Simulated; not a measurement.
Frequency calculation of C3H7B

The run: frequency calculation of C3H7B, SMILES C=CBC. Method and program: HF/STO-3G, RHF.

The geometry was optimised with HF/STO-3G. Figures and captions count atoms from 1; the log counts them from 0 in places.

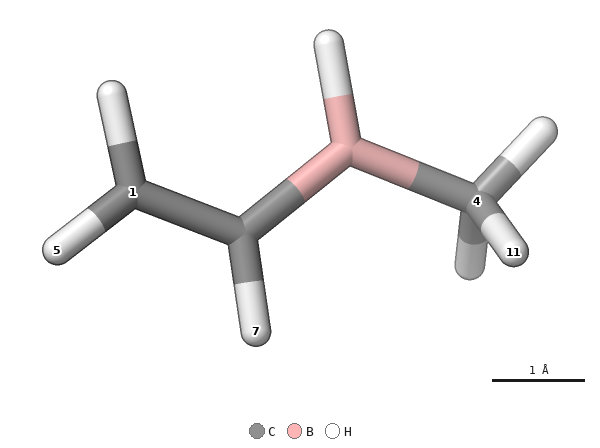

Figure 1. The structure as given in the input (stick view, seen at a tilt; atoms are numbered from 1 in the order of the input). Bond lengths as drawn: B–C 1.55 to 1.58 Å, B–H 1.16 Å, C–C 1.32 Å and C–H 1.08 to 1.09 Å.

## The input
```yaml
crystal:
  periodic: [false, false, false]
  atoms:
    - {symbol: C, position_ang: [-1.813475, 0.396630, 0.968097]}
    - {symbol: C, position_ang: [-0.945191, -0.115355, 0.116551]}
    - {symbol: B, position_ang: [0.560533, 0.245010, 0.159824]}
    - {symbol: C, position_ang: [1.583417, -0.378379, -0.865500]}
    - {symbol: H, position_ang: [-2.871663, 0.155720, 0.953181]}
    - {symbol: H, position_ang: [-1.514812, 1.096078, 1.740981]}
    - {symbol: H, position_ang: [-1.314413, -0.808616, -0.630229]}
    - {symbol: H, position_ang: [0.920917, 0.993049, 0.974510]}
    - {symbol: H, position_ang: [1.285476, -0.137669, -1.882147]}
    - {symbol: H, position_ang: [2.602646, -0.041410, -0.724003]}
    - {symbol: H, position_ang: [1.571966, -1.462160, -0.790865]}
basis:
  gaussian:
    orbitals: STO-3G
hamiltonian:
  xc: hf
phonons:
  temperatures: {t_min: 298.15, t_max: 298.15, t_step: 1}
```

Run as:
```bash
dft run molecule.yaml --threads 1 --pin off --max-ram 3480MiB --events-out events.jsonl --progress --plain --runs-dir runs
```

## The program's output
```
Functional definition: HF
  name "HF"
  exchange = exact_x
  correlation = 0
401 factors; integrals over basis functions are off by at most 2.0e-5 eV
mean field evaluation 1: about -3825.5194 eV, gradient 1.5e1 eV
mean field evaluation 2: about -3825.6048 eV, gradient 1.5e1 eV
mean field evaluation 4: about -3826.5303 eV, gradient 1.4e0 eV
mean field evaluation 8: about -3826.5360 eV, gradient 6.4e-6 eV
mean field -3826.53603311 eV, -140.6226054975 hartree, gradient 2.5e-5 eV, S^2 0.000000; 0 other end points of the search recorded, 0 dependent functions left out
the calculation of the forces begins
reference -3826.53603311 eV, -140.6226054975 hartree; 15, 15 occupied and 12, 12 virtual orbitals, 401 factors
these checks for a lower state are left out or cut short: stability, starts, cluster_reference, orbital_swaps, neighbouring_geometries, increment
401 factors; integrals over basis functions are off by at most 2.0e-5 eV
mean field evaluation 16: about -3826.5357 eV, gradient 1.9e-6 eV
mean field -3826.53572340 eV, -140.6225941157 hartree, gradient 1.9e-6 eV, S^2 0.000000; 0 other end points of the search recorded, 0 dependent functions left out
[... from here on the field's lines of each further geometry are left out, up to the last ...]
the calculation of the forces begins
reference -3826.53601437 eV, -140.6226048090 hartree; 15, 15 occupied and 12, 12 virtual orbitals, 401 factors
these checks for a lower state are left out or cut short: stability, starts, cluster_reference, orbital_swaps, neighbouring_geometries, increment
401 factors; integrals over basis functions are off by at most 2.0e-5 eV
mean field -3826.53601297 eV, -140.6226047574 hartree, gradient 1.9e-6 eV, S^2 0.000000; 0 other end points of the search recorded, 0 dependent functions left out
the calculation of the forces begins
reference -3826.53601297 eV, -140.6226047574 hartree; 15, 15 occupied and 12, 12 virtual orbitals, 401 factors
WARN: phonons: modes at or below zero, which the zero-point energy, F, S and C_V leave out: 1, the lowest at -92.71 cm⁻¹. A minimum has none, and a first-order saddle one
Total energy: -3826.53603311 eV, -140.6226054975 hartree
Atom 0 at    -1.813475     0.396630     0.968097 Å, force    -0.001525     0.000100     0.000285 eV/Å
Atom 1 at    -0.945191    -0.115355     0.116551 Å, force     0.000333    -0.000290    -0.000335 eV/Å
Atom 2 at     0.560533     0.245010     0.159824 Å, force     0.001396    -0.000861    -0.000908 eV/Å
Atom 3 at     1.583417    -0.378379    -0.865500 Å, force     0.000469     0.000549    -0.000182 eV/Å
Atom 4 at    -2.871663     0.155720     0.953181 Å, force    -0.000059     0.000154    -0.000005 eV/Å
Atom 5 at    -1.514812     1.096078     1.740981 Å, force    -0.000112    -0.000210    -0.000138 eV/Å
Atom 6 at    -1.314413    -0.808616    -0.630229 Å, force    -0.000396     0.000471     0.000927 eV/Å
Atom 7 at     0.920917     0.993049     0.974510 Å, force    -0.000109     0.000048     0.000154 eV/Å
Atom 8 at     1.285476    -0.137669    -1.882147 Å, force     0.000273     0.000126     0.000321 eV/Å
Atom 9 at     2.602646    -0.041410    -0.724003 Å, force    -0.000202    -0.000132    -0.000404 eV/Å
Atom 10 at     1.571966    -1.462160    -0.790865 Å, force    -0.000067     0.000046     0.000285 eV/Å
Dipole moment:    -0.120422    -0.018080     0.009780 e Å
Vibrations: -92.71 114.78 276.36 476.40 629.18 763.90 951.51 1102.89 1168.05 1192.11 1208.34 1267.23 1313.16 1452.95 1558.53 1692.46 1718.06 1828.26 1837.10 1983.67 3238.65 3550.34 3636.01 3694.43 3709.40 3748.95 3790.11 cm⁻¹, zero-point energy 2.969596 eV
```

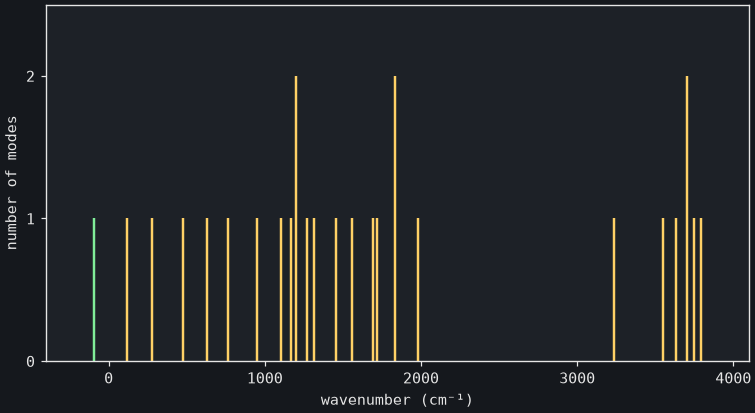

Figure 2. Harmonic vibrational wavenumbers from the force constants; neighbouring modes closer than 18 cm⁻¹ are counted in one stick, and imaginary ones are drawn at negative wavenumbers. 27 modes from 93i to 3790 cm⁻¹, 1 imaginary beyond 8i (93i cm⁻¹): not a clean minimum; so soft a mode can be a shallow saddle, an incomplete relaxation or noise of the force constants.

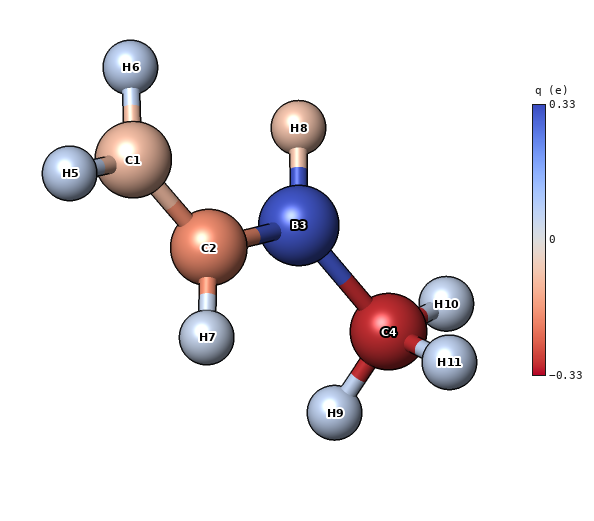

Figure 3. Mulliken charges, as the colour of each atom (ball-and-stick view, seen at a tilt; atoms are numbered from 1 in the order of the input; Mulliken charges depend strongly on the basis). By element: C −0.30 to −0.09, B +0.31 and H −0.08 to +0.07 e.

## Summary

| quantity | value |
| --- | --- |
| outcome | converged |
| total energy | −140.622605 hartree |
| basis functions | 27 |
| largest force | 0.002 eV/Å |
| zero-point energy | 0.109131 hartree |
| dipole moment | 0.59 D |
| wavenumbers, lowest and highest | 93i and 3790 cm⁻¹ |
| hardware | 1 thread of Arm Neoverse V2, 24 GiB of memory available, shared host |
| wall time | 20 s |
| peak memory | 0.081 GiB |
